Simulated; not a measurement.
# SiC/AlN/Hf: a contact from a semiconductor to a metal, part 2 of 5

Is SiC/AlN/Hf a contact for electrons or for holes? The semiconductor is SiC zinc blende(111), undoped, with its far face capped by hydrogen, and the metal is Hf hcp(0001), with AlN zinc blende(111) between them (whole bilayers). After relaxation the nearest pair at the metal is Hf–Al at 3.23 Å, at a slant. The common net has a side of 3.097 Å, which strains the semiconductor by +0.0 %, the layer between by -0.5 % and the metal by -3.2 %, against typed lattice constants near PBE's. The first steps treat the bulk crystals alone.

PBE DFT, plane waves, PAW files (the session's first sound run).

So far. Step 2 (Layer spacing of the electrode, 6 atoms, electrode SiC …): Little changed from the start: no atom moved by 0.005 Å and no cell edge by 0.1 %.

## (4) Relaxing the interfaces

System of this step: SiC/AlN/Hf. The cell holds 18 atoms: 3 C, 3 Si, 3 N, 3 Al, 5 Hf and 1 H. Its edges and angles: a = 3.097 Å, b = 3.097 Å, c = 42.043 Å, α = 90.0°, β = 90.0°, γ = 120.0°. Vacuum lies along c.

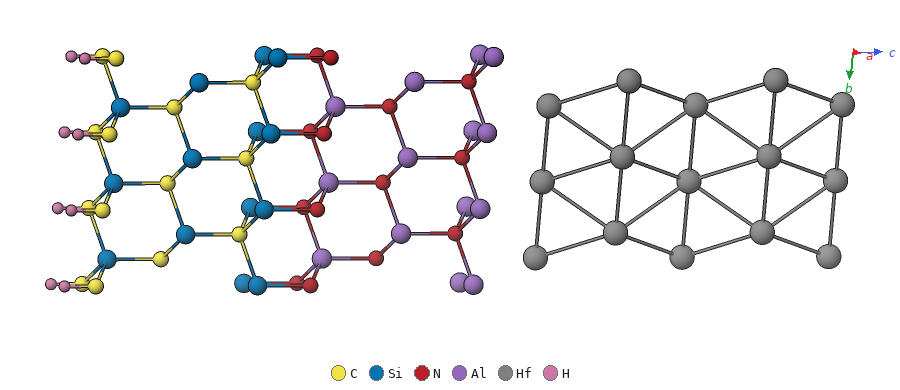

The cell of this step (carbon yellow, silicon blue, nitrogen red, aluminium purple, hafnium grey, hydrogen pink). Bonds to atoms that aren't drawn are left out. 1×3×1 cells are drawn. Some periodic images of atoms are drawn too.

The bonds at the contact set its dipole, and with it the barrier heights, so the interface is relaxed first in a short slab. The dipole correction removes the field between the unlike outer faces.

The input, input.yaml:

```yaml
crystal:
  lattice:
    - [3.097, 0.0, 0.0]
    - [-1.5485, 2.6820806755, 0.0]
    - [0.0, 0.0, 42.04299092]
  atoms:
    - { symbol: C, position: [0.0, 0.0, 0.1902814197] }
    - { symbol: Si, position: [0.33333333, 0.66666667, 0.2053188083] }
    - { symbol: C, position: [0.33333333, 0.66666667, 0.250430974] }
    - { symbol: Si, position: [0.66666667, 0.33333333, 0.2654683626] }
    - { symbol: C, position: [0.66666667, 0.33333333, 0.3105805283] }
    - { symbol: Si, position: [0.0, 0.0, 0.3256179169] }
    - { symbol: "N", position: [0.0, 0.0, 0.3700961988] }
    - { symbol: Al, position: [0.33333333, 0.66666667, 0.3852503126] }
    - { symbol: "N", position: [0.33333333, 0.66666667, 0.430712654] }
    - { symbol: Al, position: [0.66666667, 0.33333333, 0.4458667678] }
    - { symbol: "N", position: [0.66666667, 0.33333333, 0.4913291092] }
    - { symbol: Al, position: [0.0, 0.0, 0.506483223] }
    - { symbol: Hf, position: [0.33333333, 0.66666667, 0.5640755992] }
    - { symbol: Hf, position: [0.66666667, 0.33333333, 0.6254863445] }
    - { symbol: Hf, position: [0.33333333, 0.66666667, 0.6868970898] }
    - { symbol: Hf, position: [0.66666667, 0.33333333, 0.748307835] }
    - { symbol: Hf, position: [0.33333333, 0.66666667, 0.8097185803] }
    - { symbol: H, position: [0.0, 0.0, 0.1641177245] }
kpoints:
  mp_grid: { grid: [8, 8, 1] }
scf:
  occupations: { method: fermi_dirac, width: 0.1 }
  max_iter: 150
hamiltonian:
  xc: pbe
efield:
  axis: 3
  dipole_correction: true
relax:
  f_tol: 0.04
  max_steps: 60
output:
  forces: true
```

The run is started by

```sh
dft run input.yaml --threads 4 --pin off --max-ram 12288MiB --backend cpu --events-out ev --progress --plain --runs-dir out
```

Numbers of over 12 decimals in the logs are rounded to 6 here.

Log:

```text
[...]
Crystal: 18 atoms, lattice volume = 349.226 Å³
Basis set: ecut = 420 eV, 6777 PW (Γ), exchange–correlation on 48×48×576 points (8 copies of the dense FFT grid, shifted against one another)
Bands: 108, of which v1, the nominal top of the filled ones, is band 90 counted from 1 (89 counted from 0)
Symmetry: 6 space group operations
[...]
k-points: 10 of 64 (time reversal used)
[...]
SCF iter   1: F=—  HF=-84055.404657 eV  |F-HF|=—  |Δ(HF+E_count)|=         —  Δρ=1.00e-2  dr2=2.94e1  ethr=1.77e-3  p=-0.030 e·Å  D=-1.54e-2 V/Å  ΔV_dip=0.65 eV  dr2_dipole=1.14e1  V_vac-E_F(+/−)=4.49/3.84 eV  ⟨swp⟩=7.2  Hψ=4971  notcnv=0  defer=14
efield: sawtooth ramp at fractional position 0.9369 (placed from the atoms, in the widest stretch of the axis that holds none; the zero of the levels goes with the place), width 0.1000; the density the first Hamiltonian is built on has a dipole p = -0.030 e·Å; the dipole correction subtracts the counter field D = -1.54e-2 V/Å, which shifts the + side's vacuum level by +0.65 eV against the − side's; the planar-averaged density in the ramp window peaks in size at 2.5e-4 e/Å³
[...]
SCF iter   2: F=—  HF=-84057.291339 eV  |F-HF|=—  |Δ(HF+E_count)|=    1.89e0  Δρ=2.28e-2  dr2=2.39e2  ethr=1.77e-3  p=-0.051 e·Å  D=-2.64e-2 V/Å  ΔV_dip=1.11 eV  dr2_dipole=1.88e2  V_vac-E_F(+/−)=4.72/3.61 eV  ⟨swp⟩=7.2  Hψ=2191  notcnv=0  defer=32  recentre
[...]
SCF iter  12: F=-84054.708969 eV  HF=-84054.709036 eV  |F-HF|=6.63e-5  |Δ(HF+E_count)|=   2.08e-6  Δρ=2.07e-5  dr2=3.31e-5  ethr=2.23e-8  p=-0.104 e·Å  D=-5.37e-2 V/Å  ΔV_dip=2.26 eV  dr2_dipole=3.50e-5  V_vac-E_F(+/−)=4.43/2.17 eV  ⟨swp⟩=4.0  Hψ=4043  notcnv=0
WARN: efield: at this solve's end the planar-averaged density reaches 1.21e-4 e/Å³ inside the ramp window [0.9131, 0.0607] (bound 1e-5 e/Å³); the window's nearer edge stands 4.35 Å from this solve's nearest atom along the axis. Its work functions, free energy, forces, stress, dipole, levels and responses can be off, and this figure does not tell by how much. The cell may have no vacuum along `efield.axis`. A short vacuum, a low `basis.ecutwfc` or `basis.ecutrho_ratio` and negative occupations (`scf.occupations.method`) can put density there. See the manual's quickstart, § The vacuum guard
SCF 1 converged in 12 iterations: F = -84054.708969 eV  dr2 = 3.31e-5
[...]
relax step   1: F+E_penalty+E_count = -84054.70896941 eV  Δ(F+E_penalty+E_count) = +0.000e0 eV  max|allowed force component| = 1.546e0 eV/Å  Δτ_max = 0.0000 Å  (12 SCF iters, dr2 threshold 4.00e-5 eV, accepted)
[...]
SCF iter   1: F=—  HF=-84055.129181 eV  |F-HF|=—  |Δ(HF+E_count)|=         —  Δρ=7.71e-3  dr2=1.23e0  ethr=6.79e-4  p=-0.104 e·Å  D=-5.37e-2 V/Å  ΔV_dip=2.26 eV  dr2_dipole=1.03e-2  V_vac-E_F(+/−)=4.46/2.20 eV  ⟨swp⟩=1.2  Hψ=3547  notcnv=0  defer=12
efield: sawtooth ramp at fractional position 0.9369 (handed on by an earlier solve), width 0.1000; the density the first Hamiltonian is built on has a dipole p = -0.104 e·Å; the dipole correction subtracts the counter field D = -5.37e-2 V/Å, which shifts the + side's vacuum level by +2.26 eV against the − side's; the planar-averaged density in the ramp window peaks in size at 1.0e-4 e/Å³
[...]
SCF iter   2: F=—  HF=-84055.112895 eV  |F-HF|=—  |Δ(HF+E_count)|=   1.63e-2  Δρ=6.89e-3  dr2=1.33e0  ethr=6.79e-4  p=-0.132 e·Å  D=-6.82e-2 V/Å  ΔV_dip=2.87 eV  dr2_dipole=8.96e-2  V_vac-E_F(+/−)=4.38/1.52 eV  ⟨swp⟩=3.9  Hψ=2629  notcnv=0  defer=13
[...]
SCF iter   6: F=-84054.977798 eV  HF=-84054.977801 eV  |F-HF|=2.57e-6  |Δ(HF+E_count)|=   1.37e-5  Δρ=9.27e-5  dr2=2.87e-5  ethr=5.59e-8  p=-0.110 e·Å  D=-5.71e-2 V/Å  ΔV_dip=2.40 eV  dr2_dipole=7.75e-6  V_vac-E_F(+/−)=4.42/2.02 eV  ⟨swp⟩=3.8  Hψ=4490  notcnv=0
[...]
SCF 2 converged in 6 iterations: F = -84054.977798 eV  dr2 = 2.87e-5
relax step   2: F+E_penalty+E_count = -84054.97779827 eV  Δ(F+E_penalty+E_count) = -2.688e-1 eV  max|allowed force component| = 8.744e-1 eV/Å  Δτ_max = 0.1949 Å  (6 SCF iters, dr2 threshold 1.00e-4 eV, accepted)
SCF iter   1: F=—  HF=-84055.251955 eV  |F-HF|=—  |Δ(HF+E_count)|=         —  Δρ=1.11e-2  dr2=8.02e0  ethr=3.10e-3  p=-0.110 e·Å  D=-5.71e-2 V/Å  ΔV_dip=2.40 eV  dr2_dipole=1.83e0  V_vac-E_F(+/−)=4.44/2.04 eV  ⟨swp⟩=4.1  Hψ=2797  notcnv=0  defer=3
[...]
SCF iter   7: F=-84055.090838 eV  HF=-84055.090844 eV  |F-HF|=6.16e-6  |Δ(HF+E_count)|=   6.29e-6  Δρ=3.79e-5  dr2=1.36e-5  ethr=2.67e-8  p=-0.114 e·Å  D=-5.91e-2 V/Å  ΔV_dip=2.49 eV  dr2_dipole=3.24e-6  V_vac-E_F(+/−)=4.44/1.96 eV  ⟨swp⟩=5.0  Hψ=4056  notcnv=0
[...]
SCF 3 converged in 7 iterations: F = -84055.090838 eV  dr2 = 1.36e-5
relax step   3: F+E_penalty+E_count = -84055.09083809 eV  Δ(F+E_penalty+E_count) = -1.130e-1 eV  max|allowed force component| = 5.023e-1 eV/Å  Δτ_max = 0.1822 Å  (7 SCF iters, dr2 threshold 4.78e-5 eV, accepted)
[...]
relax step   4: F+E_penalty+E_count = -84055.10326889 eV  Δ(F+E_penalty+E_count) = -1.243e-2 eV  max|allowed force component| = 2.233e-1 eV/Å  Δτ_max = 0.0299 Å  (5 SCF iters, dr2 threshold 8.07e-5 eV, accepted)
[...]
relax step   5: F+E_penalty+E_count = -84055.10667523 eV  Δ(F+E_penalty+E_count) = -3.406e-3 eV  max|allowed force component| = 2.137e-2 eV/Å  Δτ_max = 0.0148 Å  (5 SCF iters, dr2 threshold 9.85e-6 eV, accepted)
[...]
SCF iter   5: F=-84055.106679 eV  HF=-84055.106679 eV  |F-HF|=1.46e-9  |Δ(HF+E_count)|=   7.09e-9  Δρ=1.62e-6  dr2=3.45e-8  ethr=5.59e-11  p=-0.113 e·Å  D=-5.83e-2 V/Å  ΔV_dip=2.45 eV  dr2_dipole=3.60e-9  V_vac-E_F(+/−)=4.43/1.98 eV  ⟨swp⟩=5.1  Hψ=3788  notcnv=0
[...]
SCF 6 converged in 5 iterations: F = -84055.106679 eV  dr2 = 3.45e-8
relax step   6: F+E_penalty+E_count = -84055.10667945 eV  Δ(F+E_penalty+E_count) = -4.220e-6 eV  max|allowed force component| = 2.222e-2 eV/Å  Δτ_max = 0.0000 Å  (5 SCF iters, accepted)
SCF converged after 5 iterations
Free energy (F): -84055.106679 eV
[...]
Internal energy: -84054.932108 eV  (E = F + TS)
E sigma→0 (E₀):  -84055.019394 eV
Entropy (-TS):   -0.174572 eV (-9.698 meV/atom)
Fermi energy:    9.308423 eV
Dipole field:    D = -0.058251 V/Å  (p = -0.112421 e·Å, saw-weighted, corrected)
Work function:   Φ+ = 4.4263 eV (in doubt: plateau slope 1.8e-2 eV/Å)   Φ− = 1.9801 eV
Levels:          The Fermi level and band energies are counted from a zero that moves with the ramp; work functions are not
Vacuum region:   at the solve's end the planar-averaged density reaches 1.63e-4 e/Å³ inside the ramp window [0.9131, 0.0607] (bound 1e-5 e/Å³)
[...]
--- Forces (eV/Å), atoms counted from 1 ---
  atom   1  C     -0.00000000    -0.00000000     0.00356459
  atom   2  Si     0.00000000     0.00000000     0.00085856
  atom   3  C     -0.00000000    -0.00000000     0.00443173
  atom   4  Si     0.00000000     0.00000000    -0.00901710
  atom   5  C     -0.00000000    -0.00000000     0.00381617
  atom   6  Si     0.00000000     0.00000000    -0.00737646
  atom   7  N     -0.00000000    -0.00000000     0.00156169
  atom   8  Al     0.00000000     0.00000000     0.00700492
  atom   9  N     -0.00000000    -0.00000000     0.00340191
  atom  10  Al     0.00000000     0.00000000     0.01107718
  atom  11  N     -0.00000000    -0.00000000    -0.02222955
  atom  12  Al     0.00000000     0.00000000    -0.00274170
  atom  13  Hf    -0.00000000    -0.00000000     0.00049447
  atom  14  Hf     0.00000000     0.00000000     0.00173703
  atom  15  Hf    -0.00000000    -0.00000000     0.00007036
  atom  16  Hf     0.00000000     0.00000000     0.00164965
  atom  17  Hf    -0.00000000    -0.00000000     0.00194917
  atom  18  H      0.00000000     0.00000000    -0.00037339
  max |Σ_I F_I| component: 1.21e-4 eV/Å
--- Relaxed structure (6 steps of the walk, 6 accepted, 0 SCFs on fresh bases) ---
  F+E_penalty+E_count = -84055.10667945 eV   max|allowed force component| = 2.222e-2 eV/Å
  atoms:
    - { symbol: C, position: [1.4391779952674162e-17, -1.8617938113791636e-17, 0.189905] }
    - { symbol: Si, position: [0.333333, 0.666667, 0.204047] }
    - { symbol: C, position: [0.333333, 0.666667, 0.249191] }
    - { symbol: Si, position: [0.666667, 0.333333, 0.263971] }
    - { symbol: C, position: [0.666667, 0.333333, 0.309388] }
    - { symbol: Si, position: [1.4391779952674162e-17, -1.861793811379164e-17, 0.323594] }
    - { symbol: N, position: [1.4391779952674162e-17, -1.861793811379164e-17, 0.366425] }
    - { symbol: Al, position: [0.333333, 0.666667, 0.382987] }
    - { symbol: N, position: [0.333333, 0.666667, 0.427162] }
    - { symbol: Al, position: [0.666667, 0.333333, 0.443795] }
    - { symbol: N, position: [0.666667, 0.333333, 0.488127] }
    - { symbol: Al, position: [1.4391779952674162e-17, -1.8617938113791636e-17, 0.505784] }
    - { symbol: Hf, position: [0.333333, 0.666667, 0.569857] }
    - { symbol: Hf, position: [0.666667, 0.333333, 0.629216] }
    - { symbol: Hf, position: [0.333333, 0.666667, 0.691524] }
    - { symbol: Hf, position: [0.666667, 0.333333, 0.754698] }
    - { symbol: Hf, position: [0.333333, 0.666667, 0.812769] }
    - { symbol: H, position: [1.4391779952674165e-17, -1.8617938113791633e-17, 0.163599] }
```

It took 59 s on 4 threads of Arm Neoverse V1, shared host; peak memory 1.2 GiB; 3.9 min of CPU time.

This run has no spin polarisation although its electron count is odd.

Relaxation path:

| step | energy less that of the first step (eV) | largest force component (eV/Å) |
| --- | --- | --- |
| 1 | 0.0000 | 1.5460 |
| 2 | -0.2688 | 0.8744 |
| 3 | -0.3819 | 0.5023 |
| 4 | -0.3943 | 0.2233 |
| 5 | -0.3977 | 0.0214 |
| 6 | -0.3977 | 0.0222 |

The run keeps the 6 symmetry operations that it works with, so distortions that break them were not tested.

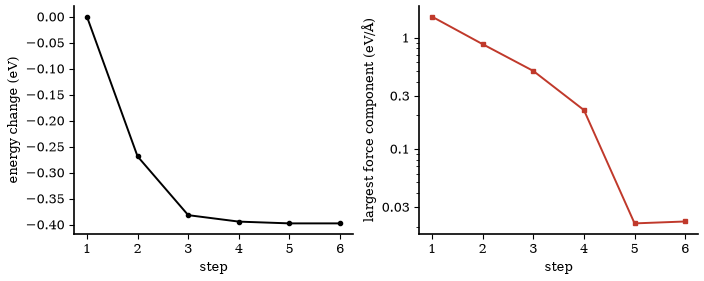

Energy and largest force along the relaxation.

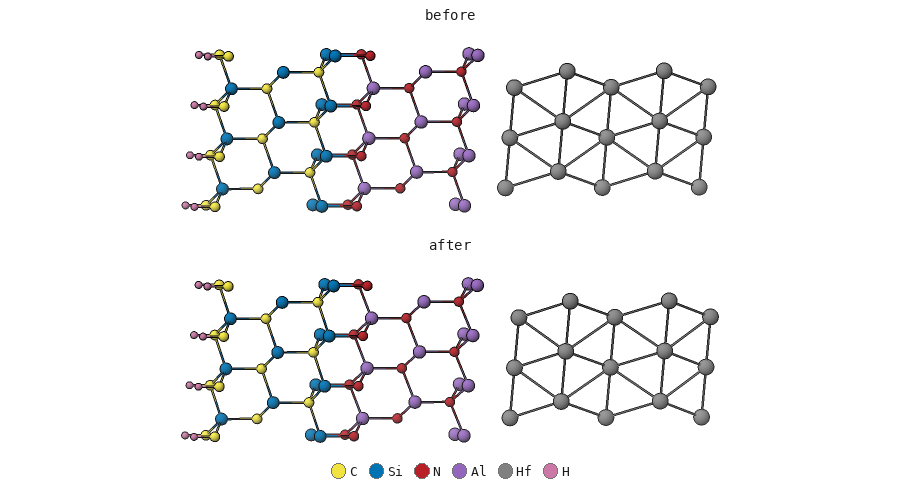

The structure before and after the relaxation, drawn at the same scale. Bonds to atoms that aren't drawn are left out.

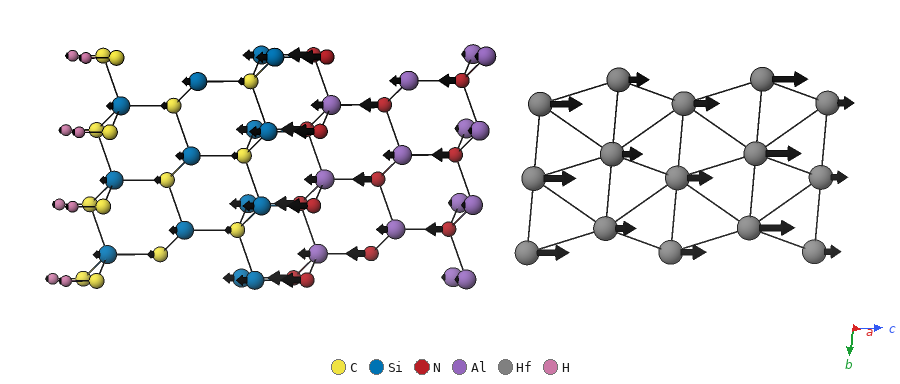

Displacements in the relaxation, exaggerated; the longest in the cell stands for 0.27 Å. Bonds to atoms that aren't drawn are left out. 1×3×1 cells are drawn. Some periodic images of atoms are drawn too.

The atoms that moved most (Å):

| atom | dx | dy | dz | length |
| --- | --- | --- | --- | --- |
| Hf16 | 0.000 | 0.000 | 0.269 | 0.269 |
| Hf13 | 0.000 | 0.000 | 0.243 | 0.243 |
| Hf15 | 0.000 | 0.000 | 0.195 | 0.195 |
| Hf14 | 0.000 | 0.000 | 0.157 | 0.157 |
| N7 | 0.000 | 0.000 | -0.154 | 0.154 |
| N9 | 0.000 | 0.000 | -0.149 | 0.149 |
| N11 | 0.000 | 0.000 | -0.135 | 0.135 |
| Hf17 | 0.000 | 0.000 | 0.128 | 0.128 |

Numbers from this step:

| Property | Result |
| --- | --- |
| free energy | -84055.1067 eV |
| Fermi energy | 9.308 eV |

The largest force component on a free atom ends at 0.022 eV/Å. At one or more of this run's solves the program warned of density in the dipole ramp over its bound, where dipole, forces and levels can be off.

(Part 2 of 5 ends here.)

[Logs are printed without paths, hosts, clocks, repeated set-up lines and the standing remarks that a program may print on its own settings, such as how far it seeks lower states.]

[Hosts, paths, dates, database ids (printed as entryN), source tags and the programs' standing remarks are cut or masked in the printed files.]
